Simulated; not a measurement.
# Simulated STM of Rh(111)-(2x2)-C, fcc site, part 2 of 3

Wanted: filled- and empty-state images of Rh(111)-(2x2)-C, fcc site.

Plane-wave DFT, r2SCAN, built-in PAW (the session's first sound run).

So far, work function, upper face (eV): step 2 (relaxation) 5.65.

## (3) Images and spectra

This step: plane-wave DFT, r2SCAN, built-in PAW; Tersoff-Hamann images.

In the Tersoff-Hamann model the current follows the density of the states between the Fermi level and the bias, at the tip's place. That density is a faint tail, so the mesh is dense, empty bands are added and converged tightly, and narrow windows give the spectrum.

input.yaml

```yaml
crystal:
  lattice:
    - [5.374011537, 0.0, 0.0]
    - [2.6870057685, 4.6540305113, 0.0]
    - [0.0, 0.0, 25.1742218217]
  atoms:
    - { symbol: Rh, position: [0.0, 0.0, 0.3376469811] }
    - { symbol: Rh, position: [0.0, 0.5, 0.3376469811] }
    - { symbol: Rh, position: [0.5, 0.0, 0.3376469811] }
    - { symbol: Rh, position: [0.5, 0.5, 0.3376469811] }
    - { symbol: Rh, position: [0.1666666667, 0.1666666667, 0.4247968854] }
    - { symbol: Rh, position: [0.1666666667, 0.6666666667, 0.4247968854] }
    - { symbol: Rh, position: [0.6666666667, 0.1666666667, 0.4247968854] }
    - { symbol: Rh, position: [0.6666666667, 0.6666666667, 0.4247968854] }
    - { symbol: Rh, position: [0.3338571638, 0.3338571638, 0.5103314878] }
    - { symbol: Rh, position: [0.3338571638, 0.8322856724, 0.5103314878] }
    - { symbol: Rh, position: [0.8322856724, 0.3338571638, 0.5103314878] }
    - { symbol: Rh, position: [0.8333333333, 0.8333333333, 0.5101967911] }
    - { symbol: Rh, position: [-0.0058698347, -0.0058698347, 0.6011440391] }
    - { symbol: Rh, position: [-0.0058698347, 0.5117396695, 0.6011440391] }
    - { symbol: Rh, position: [0.5117396695, -0.0058698347, 0.6011440391] }
    - { symbol: Rh, position: [0.5, 0.5, 0.595416483] }
    - { symbol: C, position: [0.1666666667, 0.1666666667, 0.6401862232] }
kpoints:
  mp_grid: { grid: [12, 12, 1] }
hamiltonian:
  xc: r2scan
scf:
  occupations: { method: fermi_dirac, width: 0.05 }
  convergence: { dr2_threshold: 1.0e-09 }
  n_extra_bands: 33
efield:
  axis: 3
  dipole_correction: true
  ramp_position: 0.97
  ramp_width: 0.06
output:
  band_densities:
    - { e_range: [-0.1, 0] }
    - { e_range: [-0.5, 0] }
    - { e_range: [-1.0, 0] }
    - { e_range: [0, 0.1] }
    - { e_range: [0, 0.5] }
    - { e_range: [0, 1.0] }
    - { e_range: [-2.0, -1.8] }
    - { e_range: [-1.8, -1.6] }
    - { e_range: [-1.6, -1.4] }
    - { e_range: [-1.4, -1.2] }
    - { e_range: [-1.2, -1.0] }
    - { e_range: [-1.0, -0.8] }
    - { e_range: [-0.8, -0.6] }
    - { e_range: [-0.6, -0.4] }
    - { e_range: [-0.4, -0.2] }
    - { e_range: [-0.2, 0.0] }
    - { e_range: [0.0, 0.2] }
    - { e_range: [0.2, 0.4] }
    - { e_range: [0.4, 0.6] }
    - { e_range: [0.6, 0.8] }
    - { e_range: [0.8, 1.0] }
    - { e_range: [1.0, 1.2] }
    - { e_range: [1.2, 1.4] }
    - { e_range: [1.4, 1.6] }
    - { e_range: [1.6, 1.8] }
    - { e_range: [1.8, 2.0] }
  band_residual_tolerance: 0.0001
  dos: { projected: true, e_range: [-5, 4] }
  write_potential: true
  write_density: true
  volumetric_format: npy
```

Launch:

```console
> dft run input.yaml --threads 4 --pin off --max-ram 12288MiB --backend cpu --events-out ev --progress --plain --runs-dir out
```

Numbers of over 12 decimals in the logs are rounded to 6 here.

What it wrote:

```text
[...]
Crystal: 17 atoms, lattice volume = 629.628 Å³
Basis set: ecut = 500 eV, 15931 PW (Γ), exchange–correlation on 160×160×768 points (64 copies of the dense FFT grid, shifted against one another)
Bands: 171, of which v1, the nominal top of the filled ones, is band 138 counted from 1 (137 counted from 0)
Symmetry: 6 space group operations
[...]
k-points: 19 of 144 (time reversal used)
[...]
SCF iter   1: F=—  HF=-102888.087767 eV  |F-HF|=—  |Δ(HF+E_count)|=         —  Δρ=9.63e-3  dr2=7.78e-1  dr2_τ=2.35e-1  ethr=1.77e-3  p=-0.038 e·Å  D=-1.10e-2 V/Å  ΔV_dip=0.28 eV  dr2_dipole=1.91e-1  V_vac-E_F(+/−)=5.51/5.23 eV  ⟨swp⟩=8.0  Hψ=14078  notcnv=0  defer=216
[...]
SCF iter  17: F=-102888.244026 eV  HF=-102888.244026 eV  |F-HF|=4.80e-10  |Δ(HF+E_count)|=  3.20e-10  Δρ=1.59e-7  dr2=9.05e-10  dr2_τ=1.28e-11  ethr=1.00e-12  p=-0.072 e·Å  D=-2.06e-2 V/Å  ΔV_dip=0.52 eV  dr2_dipole=2.34e-14  V_vac-E_F(+/−)=5.66/5.14 eV  ⟨swp⟩=9.4  Hψ=5834  notcnv=0
SCF 1 converged in 17 iterations: F = -102888.244026 eV  dr2 = 9.05e-10
[...]
SCF converged after 17 iterations
[...]
Free energy (F): -102888.244026 eV
[...]
Internal energy: -102888.032983 eV  (E = F + TS)
E sigma→0 (E₀):  -102888.138505 eV
Entropy (-TS):   -0.211042 eV (-12.414 meV/atom)
Fermi energy:    4.404245 eV
Dipole field:    D = -0.020649 V/Å  (p = -0.071850 e·Å, saw-weighted, corrected)
Work function:   Φ+ = 5.6619 eV   Φ− = 5.1421 eV
[...]
--- Band table (eV; the first three rows and the last of 19) ---
  k-point 0: bands = [... 134 lower, 4.8028, 4.8028, 4.9768, 5.0063, 5.0063, 5.1383, 5.1536, 5.1979, ... 29 higher]
  k-point 1: bands = [... 134 lower, 4.6701, 4.7897, 4.8186, 4.8553, 4.9325, 5.0580, 5.0778, 5.1314, ... 29 higher]
  k-point 2: bands = [... 134 lower, 4.5369, 4.5960, 4.7072, 4.7097, 4.7890, 4.7921, 4.8164, 4.9647, ... 29 higher]
  k-point 18: bands = [... 134 lower, 3.9706, 4.0025, 4.1838, 4.2274, 4.4032, 4.4082, 4.4841, 4.5301, ... 29 higher]
--- Band densities, each state counted as filled ---
  window                                       electrons  max residual (eV)  cut levels
  e_range: [-0.1, 0]                            2.444444             2.5e-6           0
  e_range: [-0.5, 0]                           10.777778             2.5e-6           0
  e_range: [-1, 0]                             23.597222             2.5e-6           0
  e_range: [0, 0.1]                             2.361111             2.9e-6           0
  e_range: [0, 0.5]                            13.958333             9.2e-6           0
  e_range: [0, 1]                              22.541667             4.1e-5           0
  e_range: [-2, -1.8]                           4.777778             1.8e-6           0
  e_range: [-1.8, -1.6]                         5.097222             2.1e-6           0
  e_range: [-1.6, -1.4]                         4.208333             2.0e-6           0
  e_range: [-1.4, -1.2]                         4.513889             2.2e-6           0
  e_range: [-1.2, -1]                           5.569444             2.0e-6           0
  e_range: [-1, -0.8]                           4.611111             2.1e-6           0
  e_range: [-0.8, -0.6]                         5.527778             2.2e-6           0
  e_range: [-0.6, -0.4]                         4.638889             2.1e-6           0
  e_range: [-0.4, -0.2]                         4.263889             2.2e-6           0
  e_range: [-0.2, 0]                            4.555556             2.5e-6           0
  e_range: [0, 0.2]                             5.402778             4.1e-6           0
  e_range: [0.2, 0.4]                           5.388889             7.1e-6           0
  e_range: [0.4, 0.6]                           5.555556             3.9e-5           0
  e_range: [0.6, 0.8]                           4.111111             4.1e-5           0
  e_range: [0.8, 1]                             2.083333             2.5e-5           0
  e_range: [1, 1.2]                             1.041667             3.3e-5           0
  e_range: [1.2, 1.4]                           0.791667             2.2e-5           0
  e_range: [1.4, 1.6]                           0.694444             1.6e-5           0
  e_range: [1.6, 1.8]                           1.902778             1.6e-5           0
  e_range: [1.8, 2]                             0.666667             1.3e-5           0
```

It took 2.3 min on 4 threads of AMD EPYC 9R14 (Zen 4), shared host; peak memory 5.2 GiB; 8.9 min of CPU time.

Numbers from this step:

```
energy at zero smearing        : -102888.1385 eV
work function, upper face      : 5.662 eV
work function, lower face      : 5.142 eV
dipole along the normal        : -0.07185 e·Å
decay constant at -0.1 V       : 1.330 Å⁻¹
decay constant at -0.5 V       : 1.376 Å⁻¹
decay constant at -1 V         : 1.399 Å⁻¹
decay constant at +0.1 V       : 1.311 Å⁻¹
decay constant at +0.5 V       : 1.322 Å⁻¹
decay constant at +1 V         : 1.308 Å⁻¹
step between the vacuum levels : 0.5198 eV
```

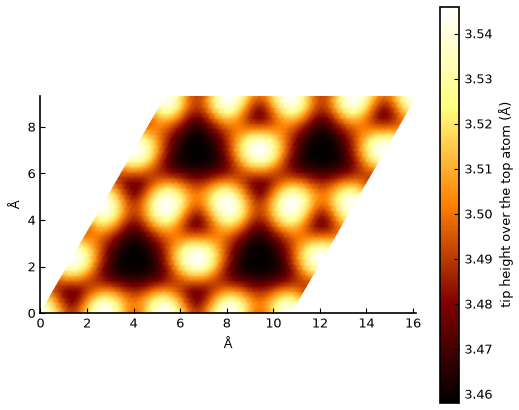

Tip height over the top atom over a1 and a2. Constant current at the density 3.895e-07 e/Å^3, sample bias +0.1 V. The cell is repeated, with its origin at the lower left corner.

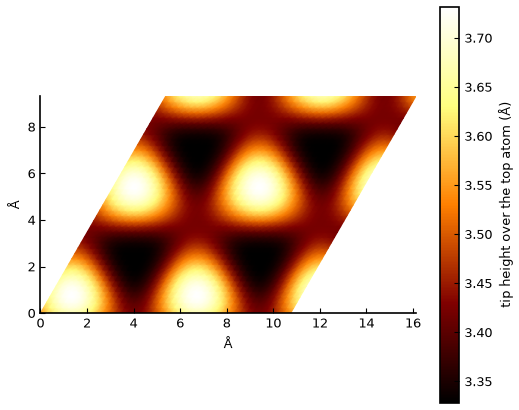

Tip height over the top atom over a1 and a2. Constant current at the density 3.063e-06 e/Å^3, sample bias +0.5 V. The cell is repeated, with its origin at the lower left corner.

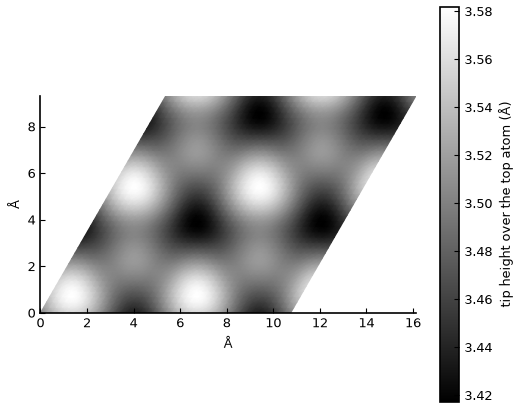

Tip height over the top atom over a1 and a2. Constant current at the density 6.083e-07 e/Å^3, sample bias -0.1 V. The cell is repeated, with its origin at the lower left corner.

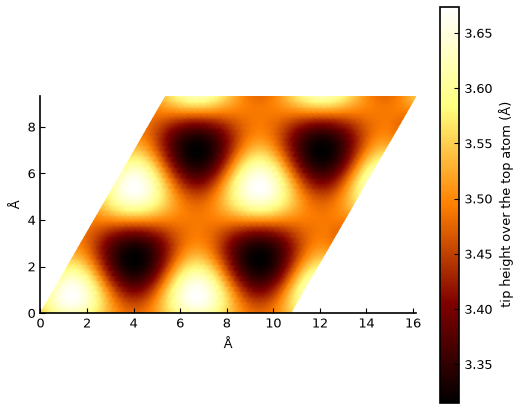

Tip height over the top atom over a1 and a2. Constant current at the density 4.869e-06 e/Å^3, sample bias -1 V. The cell is repeated, with its origin at the lower left corner.

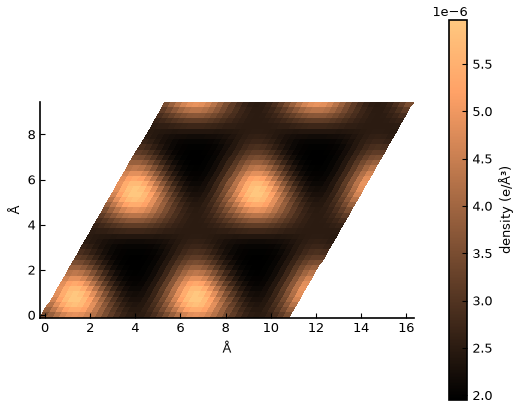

Density over a1 and a2. Constant height 3.5 Å over the top atom, sample bias +0.5 V. The cell is repeated, with its origin at the lower left corner.

Local density of states 4 A over the top atom against energy, zero at the Fermi level; values in e/(Å³ eV):

```
energy (eV)  mean over the cell  over C (atom 17)  over Rh (atom 13)
      -1.90              8.9e-7            1.2e-6             9.3e-7
      -1.70              7.0e-7            9.8e-7             7.8e-7
      -1.50              9.5e-7            1.5e-6             1.1e-6
      -1.30              8.8e-7            1.7e-6             1.0e-6
      -1.10              1.5e-6            2.0e-6             1.7e-6
      -0.90              1.4e-6            1.9e-6             1.7e-6
      -0.70              9.1e-7            1.6e-6             1.1e-6
      -0.50              1.2e-6            1.7e-6             1.4e-6
      -0.30              9.6e-7            1.6e-6             1.0e-6
      -0.10              1.5e-6            2.3e-6             1.5e-6
      -0.05              1.6e-6            1.9e-6             1.6e-6
       0.05              1.0e-6            9.6e-7             1.1e-6
       0.10              1.3e-6            1.3e-6             1.5e-6
       0.30              1.8e-6            3.4e-6             2.0e-6
       0.50              1.9e-6            5.1e-6             2.2e-6
       0.70              1.4e-6            3.1e-6             1.5e-6
       0.90              2.2e-6            5.1e-6             2.3e-6
       1.10              2.6e-6            3.1e-6             2.2e-6
       1.30              3.1e-6            5.6e-6             3.7e-6
       1.50              2.9e-6            2.5e-6             2.9e-6
       1.70              9.9e-6            1.6e-5             1.0e-5
       1.90              4.1e-6            6.4e-6             5.0e-6
```

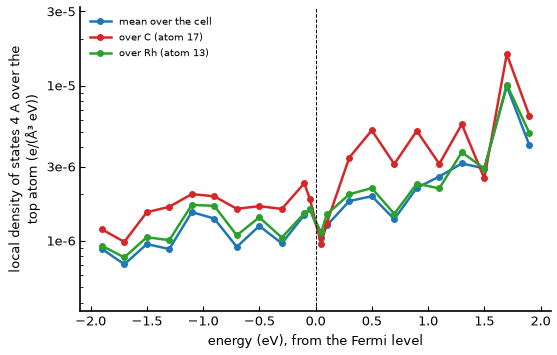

Local density of states 4 A over the top atom against energy.

States from -0.1 to 0 eV. Table of planar mean of the window's density by height over the top atom:

```
height over the top atom (Å)  planar mean of the window's density (e/Å³)
                        1.50                                      1.4e-4
                        1.75                                      7.0e-5
                        2.00                                      3.6e-5
                        2.25                                      1.8e-5
                        2.50                                      9.1e-6
                        2.75                                      4.6e-6
                        3.00                                      2.3e-6
                        3.25                                      1.2e-6
                        3.50                                      6.1e-7
                        3.75                                      3.1e-7
                        4.00                                      1.6e-7
                        4.25                                      8.2e-8
                        4.50                                      4.3e-8
                        4.75                                      2.2e-8
                        5.00                                      1.2e-8
                        5.25                                      6.0e-9
                        5.50                                      3.2e-9
                        5.75                                      1.7e-9
                        6.00                                     8.7e-10
                        6.25                                     4.6e-10
                        6.50                                     2.4e-10
                        6.75                                     1.3e-10
                        7.00                                     6.8e-11
                        7.25                                     3.7e-11
```

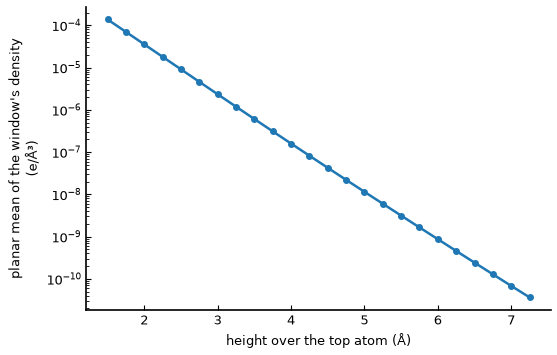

Planar mean of the window's density, plotted against height over the top atom.

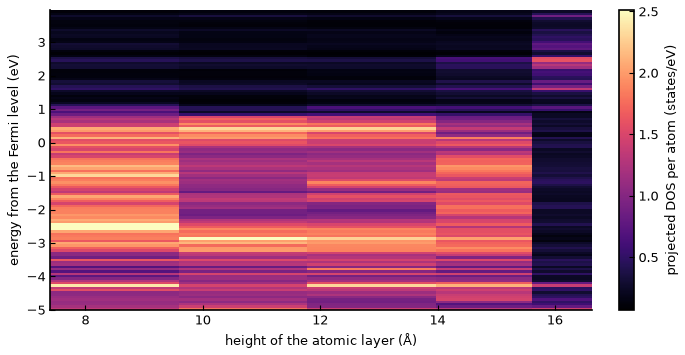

Projected DOS per atom over height of the atomic layer and energy from the Fermi level. Layers: Rh4 Rh4 Rh4 Rh4 C from below.

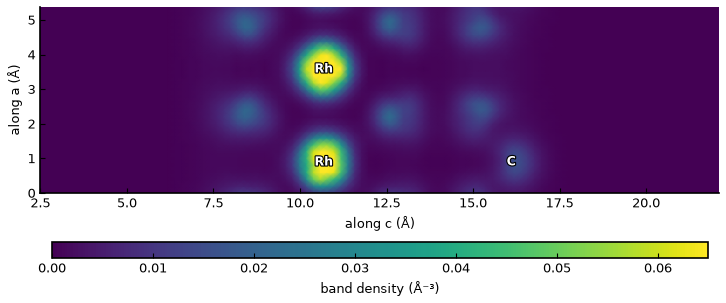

Band density in the ca plane at fractional y = 0.167, with atoms of Rh and C within 0.2 Å of it. The far vacuum is left out of the map.

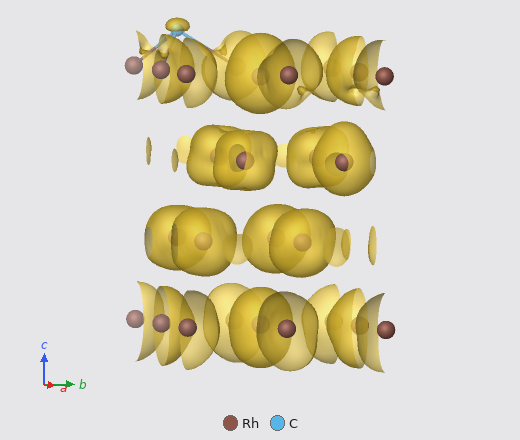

Surface of band density = 0.014 Å⁻³, which holds about 70 % of the integral of its size. Bonds to atoms that aren't drawn are left out.

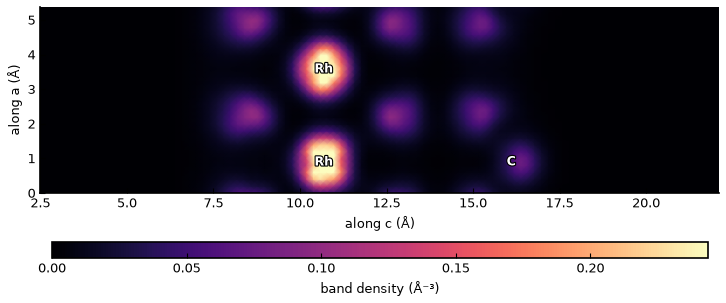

Band density in the ca plane at fractional y = 0.167, with atoms of Rh and C within 0.2 Å of it. The far vacuum is left out of the map.

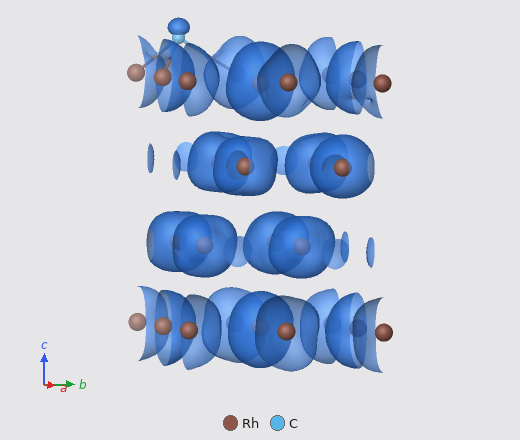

Surface of band density = 0.061 Å⁻³, which holds about 70 % of the integral of its size. Bonds to atoms that aren't drawn are left out.

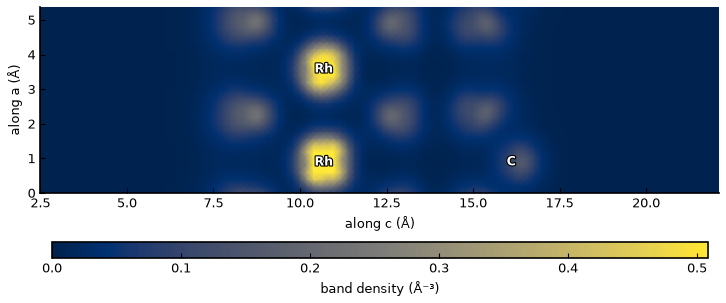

Band density in the ca plane at fractional y = 0.167, with atoms of Rh and C within 0.2 Å of it. The far vacuum is left out of the map.

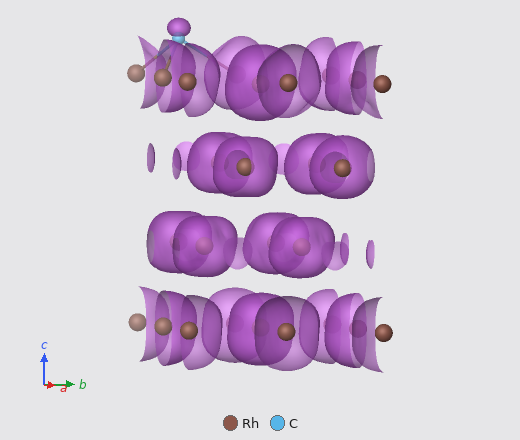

Surface of band density = 0.12 Å⁻³, which holds about 70 % of the integral of its size. Bonds to atoms that aren't drawn are left out.

By hand: a state at energy E under a flat barrier decays with κ = 0.512 √(barrier in eV) Å⁻¹. For the window at +0.1 V the mean barrier is 5.66 − (+0.05) = 5.61 eV, so κ = 1.21 Å⁻¹ for states at the zone centre; the fit gives 1.31 Å⁻¹. It is larger, as for states with momentum along the surface, which decay faster.

Over the biases and setpoints the corrugation runs from 0.088 to 0.50 Å.

## (4) The same run with other settings

A run with a changed input: it repeats the earlier run that gave the images with kpoints.mp_grid.grid from [12, 12, 1] to [4, 4, 1]; its output block differs too.

input.yaml, the sections that differ from step 3:

```yaml
kpoints:
  mp_grid: { grid: [4, 4, 1] }
output:
  band_densities: [{ e_range: [-0.5, 0] }, { e_range: [0, 0.5] }]
  write_potential: true
  write_density: true
  volumetric_format: npy
# crystal, hamiltonian, scf, efield: as in step 3
```

What it wrote:

```text
[...]
Crystal: 17 atoms, lattice volume = 629.628 Å³
Basis set: ecut = 500 eV, 15931 PW (Γ), exchange–correlation on 160×160×768 points (64 copies of the dense FFT grid, shifted against one another)
Bands: 171, of which v1, the nominal top of the filled ones, is band 138 counted from 1 (137 counted from 0)
Symmetry: 6 space group operations
[...]
k-points: 4 of 16 (time reversal used)
[...]
SCF iter   1: F=—  HF=-102887.997943 eV  |F-HF|=—  |Δ(HF+E_count)|=         —  Δρ=1.03e-2  dr2=7.31e-1  dr2_τ=2.40e-1  ethr=1.77e-3  p=-0.038 e·Å  D=-1.10e-2 V/Å  ΔV_dip=0.28 eV  dr2_dipole=1.67e-1  V_vac-E_F(+/−)=5.51/5.24 eV  ⟨swp⟩=8.0  Hψ=2973  notcnv=0  defer=43
[...]
SCF iter  18: F=-102888.155163 eV  HF=-102888.155163 eV  |F-HF|=4.37e-11  |Δ(HF+E_count)|=  6.26e-10  Δρ=1.15e-7  dr2=2.44e-10  dr2_τ=6.43e-12  ethr=1.00e-12  p=-0.074 e·Å  D=-2.13e-2 V/Å  ΔV_dip=0.54 eV  dr2_dipole=2.12e-11  V_vac-E_F(+/−)=5.67/5.14 eV  ⟨swp⟩=4.8  Hψ=1811  notcnv=0
SCF 1 converged in 18 iterations: F = -102888.155163 eV  dr2 = 2.44e-10
[...]
SCF converged after 18 iterations
[...]
Free energy (F): -102888.155163 eV
[...]
Internal energy: -102887.937772 eV  (E = F + TS)
E sigma→0 (E₀):  -102888.046467 eV
Entropy (-TS):   -0.217392 eV (-12.788 meV/atom)
Fermi energy:    4.400813 eV
Dipole field:    D = -0.021262 V/Å  (p = -0.073981 e·Å, saw-weighted, corrected)
Work function:   Φ+ = 5.6730 eV   Φ− = 5.1378 eV
[...]
--- Band table (eV) ---
  k-point 0: bands = [... 134 lower, 4.7994, 4.7994, 4.9775, 5.0096, 5.0096, 5.1327, 5.1556, 5.1898, ... 29 higher]
  k-point 1: bands = [... 134 lower, 4.2912, 4.3605, 4.3804, 4.4551, 4.5123, 4.5649, 4.6721, 4.7902, ... 29 higher]
  k-point 2: bands = [... 134 lower, 3.5998, 3.6816, 3.7493, 3.8108, 4.0703, 4.2727, 4.2931, 4.4099, ... 29 higher]
  k-point 3: bands = [... 134 lower, 3.8710, 4.0452, 4.1788, 4.2756, 4.3250, 4.3755, 4.5308, 4.5875, ... 29 higher]
--- Band densities, each state counted as filled ---
  window                                       electrons  max residual (eV)  cut levels
  e_range: [-0.5, 0]                           11.500000             2.2e-6           0
  e_range: [0, 0.5]                            13.375000             6.9e-6           0
```

The job ended after 31 s (4 threads; peak memory 3.1 GiB).

| quantity | this run | earlier run | difference |
| --- | --- | --- | --- |
| work function, upper face (eV) | 5.673 | 5.662 | 0.011 |
| work function, lower face (eV) | 5.138 | 5.142 | -0.0043 |
| dipole along the normal (e·Å) | -0.07398 | -0.07185 | -0.0021 |
| decay constant at -0.5 V (Å⁻¹) | 1.372 | 1.376 | -0.0039 |
| corrugation at -0.5 V, setpoint from 3.5 Å (Å) | 0.2338 | 0.3000 | -0.066 |
| decay constant at +0.5 V (Å⁻¹) | 1.327 | 1.322 | 0.0052 |
| corrugation at +0.5 V, setpoint from 3.5 Å (Å) | 0.4773 | 0.4058 | 0.072 |

What moves beyond 0.01 in its unit (for the dipole 0.5 % and 5e-5 e·Å, for corrugations under 0.1 Å a tenth of their size): corrugation at +0.5 V, setpoint from 3.5 Å (+0.0716 Å), corrugation at -0.5 V, setpoint from 3.5 Å (-0.0662 Å), dipole along the normal (-0.00213 e·Å) and work function, upper face (+0.0111 eV).

The change shows in the results, which are not taken further.

(Continued in part 3 of 3.)

[Logs are printed without paths, hosts, clocks, repeated set-up lines and the standing remarks that a program may print on its own settings, such as how far it seeks lower states.]

[Hosts, paths, dates, database ids (printed as entryN), source tags and the programs' standing remarks are cut or masked in the printed files.]
